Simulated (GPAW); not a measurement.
# Si K-edge XANES of CuSi2P3 (P3m1)

Aim: the near-edge shape at the Si K edge of CuSi2P3 (P3m1), and what the core hole does to it.

Calculated with GPAW 26.7.0; X-ray absorption from dipole matrix elements to empty bands, plane-wave PAW LDA.

## (1) The starting structure

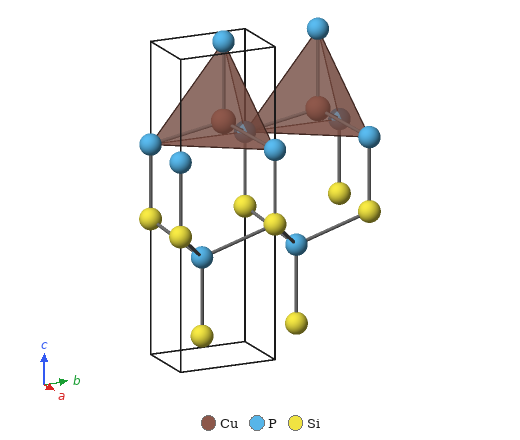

The cell as given, slightly off an axis (copper brown, phosphorus blue, silicon yellow). 1×2×1 cells are drawn. Some periodic images of atoms are drawn too.

Coordinates:

```cif
data_structure
_symmetry_space_group_name_H-M 'P3m1'
_symmetry_Int_Tables_number 156
_cell_length_a 3.7320
_cell_length_b 3.7320
_cell_length_c 9.0856
_cell_angle_alpha 90.000
_cell_angle_beta 90.000
_cell_angle_gamma 120.000
_cell_volume 109.59
loop_
_atom_site_label
_atom_site_type_symbol
_atom_site_symmetry_multiplicity
_atom_site_Wyckoff_symbol
_atom_site_fract_x
_atom_site_fract_y
_atom_site_fract_z
_atom_site_occupancy
Cu1 Cu 1 b 0.33333 0.66667 0.73699 1
P1 P 1 a 0.00000 0.00000 0.67048 1
P2 P 1 c 0.66667 0.33333 0.33468 1
P3 P 1 b 0.33333 0.66667 0.99173 1
Si1 Si 1 a 0.00000 0.00000 0.43280 1
Si2 Si 1 c 0.66667 0.33333 0.08331 1
```

## (2) Ground state of the crystal

The ground state comes first: it tells whether the system has a gap, which decides how the excited electron is treated.

scf.py

```python
import numpy as np
from ase import Atoms
from ase.parallel import parprint, paropen
from gpaw import GPAW, PW, FermiDirac, Mixer, MixerDif, setup_paths
from gpaw.test import gen
setup_paths.insert(0, '.')
gen('Si', name='nch1s', xcname='LDA', corehole=(1, 0, 0), write_xml=True)
from gpaw.mpi import world
world.barrier()

atoms = Atoms('CuP3Si2',
    cell=[[3.73198987, 0, 0],
     [-1.86599494, 3.23199804, 0],
     [0, 0, 9.085572]],
    scaled_positions=[[0.33333333, 0.66666667, 0.736991],
     [0, 0, 0.670485],
     [0.66666667, 0.33333333, 0.33468],
     [0.33333333, 0.66666667, 0.991734],
     [0, 0, 0.432801],
     [0.66666667, 0.33333333, 0.083308]],
    pbc=True)
atoms.calc = calc = GPAW(legacy_gpaw=True, mode=PW(430), xc='LDA', setups={4: 'nch1s'},
    kpts={'size': (8, 8, 3), 'gamma': True}, occupations=FermiDirac(0.05),
    charge=0, mixer=Mixer(0.1, 5, 50), maxiter=150,
    convergence={'density': 0.0001}, txt='scf.txt')
energy = atoms.get_potential_energy() + calc.get_reference_energy()
ef = calc.get_fermi_level()
out = dict(energy=energy, fermi=ef, forces=atoms.get_forces().tolist())
parprint(f'all-electron energy {energy:.4f} eV, Fermi level {ef:.4f} eV')
ev = np.array([[calc.get_eigenvalues(k, s) for k in range(len(calc.get_ibz_k_points()))] for s in range(calc.get_number_of_spins())])
out['homo'], out['lumo'], out['counts'] = ev[ev < ef].max(), ev[ev > ef].min(), sorted(set((ev < ef).sum((0, 2)).tolist()))
out['filled'] = (ev[:, 0] < ef).sum(1).tolist()
import json
with paropen('out.json', 'w') as f:
    json.dump(out, f)
```

The run is started by

```
$ OMP_NUM_THREADS=1 mpirun -n 4 gpaw python scf.py
```

Numbers of over 12 decimals in the logs are rounded to 6 here.

The program printed:

```text
Input parameters:
  convergence: {density: 0.0001}
  kpts: {gamma: True,
         size: (8, 8, 3)}
  maxiter: 150
  mixer: {backend: pulay,
          beta: 0.1,
          method: separate,
          nmaxold: 5,
          weight: 50}
  mode: {ecut: 430.0,
         name: pw}
  occupations: {fixmagmom: False,
                name: fermi-dirac,
                width: 0.05}
  setups: {4: nch1s}

Initialize ...

[... PAW data sets ...]

Reference energy: -88486.340844  # eV

Spin-paired calculation

[... convergence settings ...]
Symmetries present (total): 1
  [... symmetry matrices ...]

192 k-points: 8 x 8 x 3 Monkhorst-Pack grid + [1/16,1/16,0.000000]
98 k-points in the irreducible part of the Brillouin zone
       k-points in crystal coordinates                weights
   0:     0.00000000    0.00000000    0.00000000          1/192
   1:     0.00000000    0.00000000    0.33333333          2/192
   2:     0.00000000    0.12500000   -0.33333333          2/192
   3:     0.00000000    0.12500000    0.00000000          2/192
   4:     0.00000000    0.12500000    0.33333333          2/192
   5:     0.00000000    0.25000000   -0.33333333          2/192
   6:     0.00000000    0.25000000    0.00000000          2/192
   7:     0.00000000    0.25000000    0.33333333          2/192
   8:     0.00000000    0.37500000   -0.33333333          2/192
   9:     0.00000000    0.37500000    0.00000000          2/192
          ...
  97:     0.50000000    0.50000000    0.33333333          2/192

Wave functions: Plane wave expansion
  Cutoff energy: 430.000 eV
  Number of coefficients (min, max): 2202, 2239
  Pulay-stress correction: 0.000000 eV/Ang^3 (de/decut=0.000000)
  Using FFTW library
  Wavefunction extrapolation:
    Improved wavefunction reuse through dual PAW basis

Occupation numbers: Fermi-Dirac:
  width: 0.0500  # eV

Eigensolver
   Davidson(niter=2)

Densities:
  Coarse grid: 18*18*45 grid
  Fine grid: 36*36*90 grid
  Total Charge: 0.000000

Density mixing:
  Method: separate
  Backend: pulay
  Linear mixing parameter: 0.1
  old densities: 5
  Width of damping distribution: 1.1
  Damping of long wavelength oscillations: 50

[... Hamiltonian set-up ...]
Number of atoms: 6
Number of atomic orbitals: 29
Number of bands in calculation: 25
Number of valence electrons: 34
Bands to converge: occupied

... initialized

Initializing position-dependent things.

Density initialized from atomic densities
Creating initial wave functions:
  25 bands from LCAO basis set

        P

        Cu

       P

       Si
            P

            Si

Atomic positions and initial magnetic moments

Positions:
   0 Cu    -0.000000    2.154665    6.695985    ( 0.0000,  0.0000,  0.0000)
   1 P      0.000000    0.000000    6.091740    ( 0.0000,  0.0000,  0.0000)
   2 P      1.865995    1.077333    3.040759    ( 0.0000,  0.0000,  0.0000)
   3 P     -0.000000    2.154665    9.010471    ( 0.0000,  0.0000,  0.0000)
   4 Si     0.000000    0.000000    3.932245    ( 0.0000,  0.0000,  0.0000)
   5 Si     1.865995    1.077333    0.756901    ( 0.0000,  0.0000,  0.0000)

Unit cell:
           periodic     x           y           z      points  spacing
  1. axis:    yes    3.731990    0.000000    0.000000    18     0.1796
  2. axis:    yes   -1.865995    3.231998    0.000000    18     0.1796
  3. axis:    yes    0.000000    0.000000    9.085572    45     0.2019

  Lengths:   3.731990   3.731990   9.085572
  Angles:   90.000000  90.000000 120.000000

Effective grid spacing dv^(1/3) = 0.1959

iter:   1   -36.896448
iter:   2   -35.664192   -0.79  -1.01
iter:   3   -35.191610   -1.78  -1.00
iter:   4   -34.947301   -1.76  -1.09
iter:   5   -35.149830   -1.70  -1.26
iter:   6   -34.827316   -2.26  -1.36
iter:   7   -34.823540   -2.42  -1.92
iter:   8   -34.819141c  -3.07  -1.99
iter:   9   -34.807573c  -3.41  -2.10
iter:  10   -34.806345c  -4.29  -2.49
iter:  11   -34.805951c  -4.55  -2.67
iter:  12   -34.805905c  -5.51  -3.08
iter:  13   -34.805882c  -5.81  -3.30
iter:  14   -34.805883c  -6.12  -3.61
iter:  15   -34.805883c  -6.73  -3.75
iter:  16   -34.805882c  -7.46c -4.09c

Converged after 16 iterations.

Dipole moment: (0.575521, -0.332277, -1.059444) |e|*Ang

Energy contributions relative to reference atoms: (reference = -88486.340844)

Kinetic:        +15.040458
Potential:      -15.331350
External:        +0.000000
XC:             -34.534332
Entropy (-ST):   -0.020055
Local:           +0.029369
SIC:             +0.000000
--------------------------
Free energy:    -34.815909
Extrapolated:   -34.805882

Showing only first 2 kpts
 Kpt  Band  Eigenvalues  Occupancy
  0    15      6.09840    1.99919
  0    16      6.60741    0.17149
  0    17      7.15939    0.00000
  0    18      7.15939    0.00000

  1    15      6.12128    1.99872
  1    16      6.72002    0.01953
  1    17      6.99584    0.00008
  1    18      6.99584    0.00008

Fermi level: 6.48907

No gap
No difference between direct/indirect transitions

Forces in eV/Ang:
  0 Cu    0.00000   -0.00000   -0.04142
  1 P    -0.00000    0.00000    0.34386
  2 P    -0.00000    0.00000    0.02291
  3 P     0.00000    0.00000   -0.23579
  4 Si    0.00000   -0.00000   -0.08773
  5 Si   -0.00000    0.00000   -0.00122
Scalar-relativistic atomic LDA calculation for Si (Silicon, Z=14)
Core hole in 1s state (1s occupation: 2.0)
450 radial gridpoints.
|------------------------------------------------|
|------------------------------------------------|
[... the atom generator's iteration count ...]

Energy contributions:
-------------------------
Kinetic:     +289.200818
XC:           -19.595459
Potential:   -558.407745
-------------------------
Total:       -288.802385

state      eigenvalue         ekin         rmax
-----------------------------------------------
1s^2.0 :   -65.348349    92.179850        0.073
2s^2.0 :    -5.098251    13.047377        0.456
2p^6.0 :    -3.513548    12.237934        0.387
3s^2.0 :    -0.399754     1.628943        1.773
3p^2.0 :    -0.152955     1.030438        2.146
-----------------------------------------------
(units: Bohr and Hartree)

Generating PAW setup
Kinetic energy of the core from tauc = 284.492433
Cutoffs:
rc(s)=2.000
rc(p)=2.000
rc(d)=2.000
rc(vbar)=1.800
rc(comp)=2.000
rc(nct)=2.000

Kinetic energy of the core states: 283.882055
Charge: 0.0
Core electrons: 10.0
Valence electrons: 4.0
Pseudo-core charge: 0.185992
Shape function alpha=2.500
Pseudo-electron charge 4.425116
state    eigenvalue         norm
--------------------------------
3s(2) :    -0.399754     1.114161
*s    :     0.600246
3p(2) :    -0.152955     1.005401
*p    :     0.847045
*d    :     0.000000
--------------------------------

Diagonalizing with gridspacing h=0.050

state   all-electron     PAW
-------------------------------
3s:      -0.399754    -0.399911
3p:      -0.152955    -0.153089
*d:                    0.032715
*f:                    0.069217
-------------------------------
all-electron energy -88521.1467 eV, Fermi level 6.4891 eV
```

Run time: 33 s. Hardware: 4 MPI ranks of Arm Neoverse V1, shared host; peak memory 0.23 GiB.

The mesh shows no gap, so the system is treated as a metal and the core electron is put at the Fermi level (neutral cell).

## (3) Spectrum without a core hole, Si atom 5

This cheap baseline ignores the attraction of the hole: it shows the absorber's empty states as they are in the ground state. The data set with a hole of occupation 0 only carries the core orbital.

The absorber has 1 P at 2.16 Å and 3 P at 2.33 Å (distorted tetrahedral, site symmetry 3m).

xas.py

```python
import numpy as np
from ase import Atoms
from ase.parallel import parprint, paropen
from gpaw import GPAW, PW, FermiDirac, Mixer, MixerDif, setup_paths
from gpaw.test import gen
setup_paths.insert(0, '.')
gen('Si', name='nch1s', xcname='LDA', corehole=(1, 0, 0), write_xml=True)
from gpaw.mpi import world
world.barrier()

atoms = Atoms('CuP3Si2',
    cell=[[3.73198987, 0, 0],
     [-1.86599494, 3.23199804, 0],
     [0, 0, 9.085572]],
    scaled_positions=[[0.33333333, 0.66666667, 0.736991],
     [0, 0, 0.670485],
     [0.66666667, 0.33333333, 0.33468],
     [0.33333333, 0.66666667, 0.991734],
     [0, 0, 0.432801],
     [0.66666667, 0.33333333, 0.083308]],
    pbc=True)
atoms.calc = calc = GPAW(legacy_gpaw=True, mode=PW(430), xc='LDA', setups={4: 'nch1s'},
    kpts={'size': (11, 11, 4), 'gamma': True}, occupations=FermiDirac(0.1),
    charge=0, mixer=Mixer(0.1, 5, 50), maxiter=150,
    convergence={'density': 0.0001}, txt='scf.txt')
energy = atoms.get_potential_energy() + calc.get_reference_energy()
ef = calc.get_fermi_level()
out = dict(energy=energy, fermi=ef, forces=atoms.get_forces().tolist())
parprint(f'all-electron energy {energy:.4f} eV, Fermi level {ef:.4f} eV')
ev = np.array([[calc.get_eigenvalues(k, s) for k in range(len(calc.get_ibz_k_points()))] for s in range(calc.get_number_of_spins())])
out['homo'], out['lumo'], out['counts'] = ev[ev < ef].max(), ev[ev > ef].min(), sorted(set((ev < ef).sum((0, 2)).tolist()))
out['filled'] = (ev[:, 0] < ef).sum(1).tolist()

from ase.units import Ha
from gpaw.xas import dipole_matrix_elements
nb = int(calc.get_number_of_electrons() / 2) + 68
top, nb = nb, nb + 8 + nb // 12
nscf = calc.fixed_density(kpts={'size': (6, 6, 3), 'gamma': True}, nbands=nb,
    convergence={'bands': top, 'eigenstates': 1e-5}, maxiter=60, txt='nscf.txt')
cell = atoms.cell.array
ops = [cell.T @ U.T @ np.linalg.inv(cell.T) for U in nscf.wfs.kd.symmetry.op_scc]
E = np.arange(-25, 34, 0.1)
fwhm = np.interp(E, [4, 25], [0.9, 3.5])
Y, X, zero, highest = 0, 0, 1e9, 1e9
for spin in range(nscf.get_number_of_spins()):
    wfs = nscf.wfs
    A = dipole_matrix_elements(wfs.setups[4])
    eps = np.zeros((wfs.kd.nibzkpts, nb))
    d = np.zeros((3, A.shape[1], wfs.kd.nibzkpts, nb), complex)
    for kpt in wfs.kpt_u:
        if kpt.s == spin and 4 in kpt.P_ani:
            eps[kpt.k] = kpt.eps_n * Ha
            d[:, :, kpt.k] = (kpt.weight * wfs.nspins / 2) ** 0.5 * np.inner(A, kpt.P_ani[4])
    world.sum(eps)
    world.sum(d)
    T = np.einsum('amkn,bmkn->abkn', d, d.conj()).real
    T = sum(np.einsum('ai,ijkn,bj->abkn', R, T, R) for R in ops) / len(ops)
    empty = eps > ef
    zero, highest = min(zero, eps[empty].min()), min(highest, eps[:, top - 1].min())
    lines = [(eps, T, empty)] if spin == 0 else lines + [(eps, T, empty)]
for eps, T, empty in lines:
    f = np.einsum('aakn->akn', T).reshape(3, -1)
    x = eps.ravel() - zero
    w = np.interp(x, E, fwhm) / 2.35482
    g = np.exp(-0.5 * ((E[:, None] - x) / w) ** 2) / (w * (2 * np.pi) ** 0.5)
    Y = Y + (f * empty.ravel()) @ g.T
    X = X + (f * ~empty.ravel()) @ g.T
out.update(E=E.round(2).tolist(), xas=Y.tolist(), xes=X.tolist(), zero=zero, valid=highest - zero, nk=len(eps), nb=nb)
for i in range(0, len(E), 10):
    parprint(f'{E[i]:7.2f}', *(f'{v:10.3e}' for v in Y[:, i]))
import json
with paropen('out.json', 'w') as f:
    json.dump(out, f)
```

The run is started by

```
$ OMP_NUM_THREADS=1 mpirun -n 4 gpaw python xas.py
```

The program printed:

```text
Input parameters:
  convergence: {density: 0.0001}
  kpts: {gamma: True,
         size: (11, 11, 4)}
  maxiter: 150
  mixer: {backend: pulay,
          beta: 0.1,
          method: separate,
          nmaxold: 5,
          weight: 50}
  mode: {ecut: 430.0,
         name: pw}
  occupations: {fixmagmom: False,
                name: fermi-dirac,
                width: 0.1}
  setups: {4: nch1s}

Initialize ...

[...]
*p    :     0.847045
*d    :     0.000000
--------------------------------

Diagonalizing with gridspacing h=0.050

state   all-electron     PAW
-------------------------------
3s:      -0.399754    -0.399911
3p:      -0.152955    -0.153089
*d:                    0.032715
*f:                    0.069217
-------------------------------
all-electron energy -88521.1228 eV, Fermi level 6.4638 eV
[...]
32.00  3.721e-06  3.721e-06  4.614e-06
  33.00  3.457e-06  3.456e-06  4.296e-06
[key lines of the parts left out:]
Converged after 16 iterations.
Dipole moment: (0.571626, -0.330028, -1.055327) |e|*Ang
Free energy:    -34.820804
Fermi level: 6.46377
```

The job ended after 2.1 min (4 MPI ranks; peak memory 0.42 GiB).

The Si K spectrum, Si atom 5, no core hole (energy from the lowest empty level; intensity scaled to a mean of 1 over the first 20 eV; polarised curves are means over the symmetry-equivalent atoms):

| E (eV) | isotropic | ε ⊥ c | ε ∥ c |
| --- | --- | --- | --- |
| -2.0 | 0.00 | 0.00 | 0.00 |
| -0.5 | 0.05 | 0.05 | 0.07 |
| 1.0 | 0.90 | 0.97 | 0.76 |
| 2.5 | 1.86 | 2.49 | 0.60 |
| 4.0 | 0.80 | 0.71 | 0.99 |
| 5.5 | 1.24 | 1.18 | 1.37 |
| 7.0 | 0.64 | 0.62 | 0.68 |
| 8.5 | 1.05 | 0.95 | 1.27 |
| 10.0 | 1.07 | 1.13 | 0.94 |
| 11.5 | 0.87 | 0.84 | 0.91 |
| 13.0 | 0.96 | 1.02 | 0.84 |
| 14.5 | 1.02 | 1.08 | 0.90 |
| 16.0 | 0.90 | 0.87 | 0.97 |
| 17.5 | 0.89 | 0.86 | 0.95 |
| 19.0 | 0.90 | 0.93 | 0.84 |
| 20.5 | 0.81 | 0.81 | 0.81 |
| 22.0 | 0.76 | 0.74 | 0.81 |
| 23.5 | 0.77 | 0.73 | 0.85 |
| 25.0 | 0.77 | 0.72 | 0.87 |
| 26.5 | 0.78 | 0.72 | 0.91 |
| 28.0 | 0.80 | 0.74 | 0.91 |

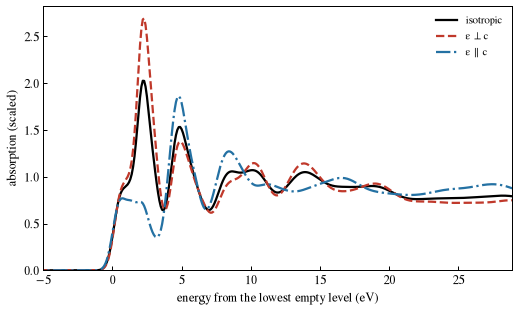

The Si K edge, Si atom 5, no core hole: main maxima at 2.2, 4.9 and 10.1 eV.

Main maxima below 24 eV (height): 2.2 eV (2.03), 4.9 eV (1.53), 10.1 eV (1.07) and 13.9 eV (1.05). A K edge sees empty p states on the absorber.

The same matrix elements for filled bands give the Si K emission of Si atom 5 (ground-state approximation; energy from the lowest empty level, largest value 1):

| E (eV) | emission |
| --- | --- |
| -24.0 | 0.00 |
| -22.5 | 0.00 |
| -21.0 | 0.00 |
| -19.5 | 0.00 |
| -18.0 | 0.00 |
| -16.5 | 0.00 |
| -15.0 | 0.00 |
| -13.5 | 0.04 |
| -12.0 | 0.06 |
| -10.5 | 0.05 |
| -9.0 | 0.12 |
| -7.5 | 0.08 |
| -6.0 | 0.56 |
| -4.5 | 0.99 |
| -3.0 | 0.30 |
| -1.5 | 0.20 |
| 0.0 | 0.09 |
| 1.5 | 0.00 |
| 3.0 | 0.00 |

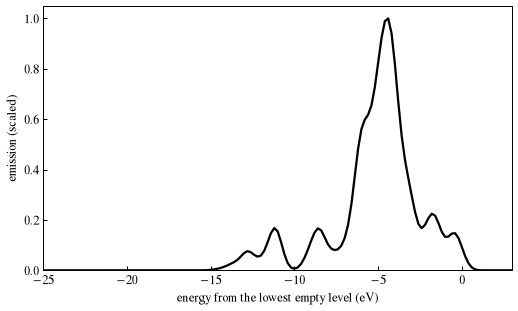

X-ray emission from the filled bands.

Emission maxima: -11.2 eV (0.17), -8.6 eV (0.17) and -4.4 eV (1.00).

## (4) Spectrum without a core hole, Si atom 6

Without a hole the spectrum is the empty density of states of the right symmetry on the absorber, weighted by matrix elements. It needs only the small cell and serves as the baseline. The data set with a hole of occupation 0 only carries the core orbital.

The absorber has 1 P at 2.28 Å and 3 P at 2.31 Å (tetrahedral, site symmetry 3m).

Edit xas.py of step 3 so:

```diff
@@ -21,3 +21,3 @@
     pbc=True)
-atoms.calc = calc = GPAW(legacy_gpaw=True, mode=PW(430), xc='LDA', setups={4: 'nch1s'},
+atoms.calc = calc = GPAW(legacy_gpaw=True, mode=PW(430), xc='LDA', setups={5: 'nch1s'},
     kpts={'size': (11, 11, 4), 'gamma': True}, occupations=FermiDirac(0.1),
@@ -46,3 +46,3 @@
     wfs = nscf.wfs
-    A = dipole_matrix_elements(wfs.setups[4])
+    A = dipole_matrix_elements(wfs.setups[5])
     eps = np.zeros((wfs.kd.nibzkpts, nb))
@@ -50,5 +50,5 @@
     for kpt in wfs.kpt_u:
-        if kpt.s == spin and 4 in kpt.P_ani:
+        if kpt.s == spin and 5 in kpt.P_ani:
             eps[kpt.k] = kpt.eps_n * Ha
-            d[:, :, kpt.k] = (kpt.weight * wfs.nspins / 2) ** 0.5 * np.inner(A, kpt.P_ani[4])
+            d[:, :, kpt.k] = (kpt.weight * wfs.nspins / 2) ** 0.5 * np.inner(A, kpt.P_ani[5])
     world.sum(eps)
```

The program printed:

```text
Input parameters:
  convergence: {density: 0.0001}
  kpts: {gamma: True,
         size: (11, 11, 4)}
  maxiter: 150
  mixer: {backend: pulay,
          beta: 0.1,
          method: separate,
          nmaxold: 5,
          weight: 50}
  mode: {ecut: 430.0,
         name: pw}
  occupations: {fixmagmom: False,
                name: fermi-dirac,
                width: 0.1}
  setups: {5: nch1s}

Initialize ...

[...]
*p    :     0.847045
*d    :     0.000000
--------------------------------

Diagonalizing with gridspacing h=0.050

state   all-electron     PAW
-------------------------------
3s:      -0.399754    -0.399911
3p:      -0.152955    -0.153089
*d:                    0.032715
*f:                    0.069217
-------------------------------
all-electron energy -88521.1228 eV, Fermi level 6.4638 eV
[...]
32.00  3.826e-06  3.826e-06  4.425e-06
  33.00  3.647e-06  3.646e-06  3.584e-06
[key lines of the parts left out:]
Converged after 16 iterations.
Dipole moment: (0.571626, -0.330028, -1.055327) |e|*Ang
Free energy:    -34.820804
Fermi level: 6.46377
```

It took 2.1 min on 4 MPI ranks; peak memory 0.42 GiB; 8.5 min of CPU time.

The Si K spectrum, Si atom 6, no core hole (energy from the lowest empty level; intensity scaled to a mean of 1 over the first 20 eV; polarised curves are means over the symmetry-equivalent atoms):

| E (eV) | isotropic | ε ⊥ c | ε ∥ c |
| --- | --- | --- | --- |
| -2.0 | 0.00 | 0.00 | 0.00 |
| -0.5 | 0.03 | 0.03 | 0.04 |
| 1.0 | 0.90 | 0.94 | 0.83 |
| 2.5 | 1.92 | 1.62 | 2.50 |
| 4.0 | 0.66 | 0.68 | 0.61 |
| 5.5 | 1.40 | 1.69 | 0.83 |
| 7.0 | 0.55 | 0.45 | 0.75 |
| 8.5 | 0.99 | 0.82 | 1.32 |
| 10.0 | 1.17 | 1.22 | 1.08 |
| 11.5 | 1.05 | 1.10 | 0.93 |
| 13.0 | 0.86 | 0.87 | 0.84 |
| 14.5 | 0.99 | 0.99 | 0.99 |
| 16.0 | 0.85 | 0.82 | 0.91 |
| 17.5 | 0.83 | 0.82 | 0.84 |
| 19.0 | 0.90 | 0.94 | 0.81 |
| 20.5 | 0.82 | 0.83 | 0.79 |
| 22.0 | 0.70 | 0.68 | 0.75 |
| 23.5 | 0.66 | 0.62 | 0.73 |
| 25.0 | 0.72 | 0.70 | 0.77 |
| 26.5 | 0.84 | 0.84 | 0.82 |
| 28.0 | 0.87 | 0.88 | 0.83 |

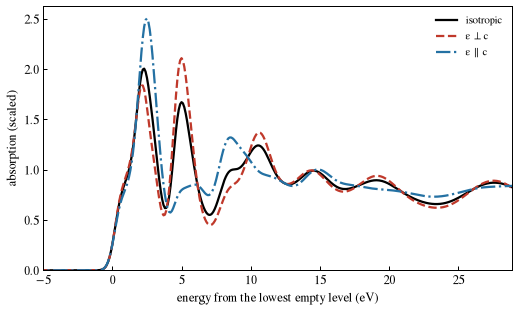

The Si K edge, Si atom 6, no core hole: main maxima at 2.3, 5.0 and 10.5 eV.

Main maxima below 24 eV (height): 2.3 eV (2.01), 5.0 eV (1.67), 10.5 eV (1.24), 14.5 eV (0.99) and 19.1 eV (0.90). 

The same matrix elements for filled bands give the Si K emission of Si atom 6 (ground-state approximation; energy from the lowest empty level, largest value 1):

| E (eV) | emission |
| --- | --- |
| -24.0 | 0.00 |
| -22.5 | 0.00 |
| -21.0 | 0.00 |
| -19.5 | 0.00 |
| -18.0 | 0.00 |
| -16.5 | 0.00 |
| -15.0 | 0.00 |
| -13.5 | 0.04 |
| -12.0 | 0.15 |
| -10.5 | 0.01 |
| -9.0 | 0.11 |
| -7.5 | 0.07 |
| -6.0 | 0.84 |
| -4.5 | 0.98 |
| -3.0 | 0.35 |
| -1.5 | 0.14 |
| 0.0 | 0.10 |
| 1.5 | 0.00 |
| 3.0 | 0.00 |

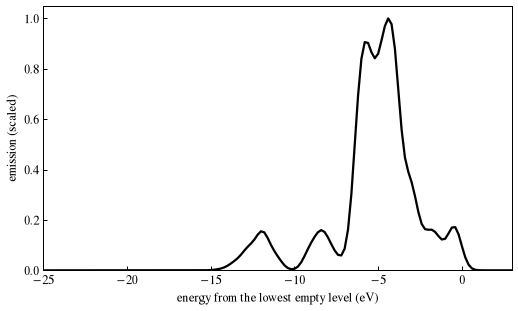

X-ray emission from the filled bands.

Emission maxima: -12.0 eV (0.15), -8.4 eV (0.16), -5.8 eV (0.91) and -4.4 eV (1.00).

[end of part 1 of 3]

[Banner, clock and machine lines of the logs are left out without a mark of their own.]

[Logs are printed without paths, hosts, clocks, repeated set-up lines and the standing remarks that a program may print on its own settings, such as how far it seeks lower states.]

[Hosts, paths, dates, database ids (printed as entryN), source tags and the programs' standing remarks are cut or masked in the printed files.]

[Lists of maxima count a maximum above −3 eV only where it reaches 4 % of the highest in the window and stands out from its surroundings by 2 % of it (1.5 % where it reaches 55 %); shoulders and weaker maxima are passed over, and of the rest the first, up to two pre-edge ones and the few strongest are named.]
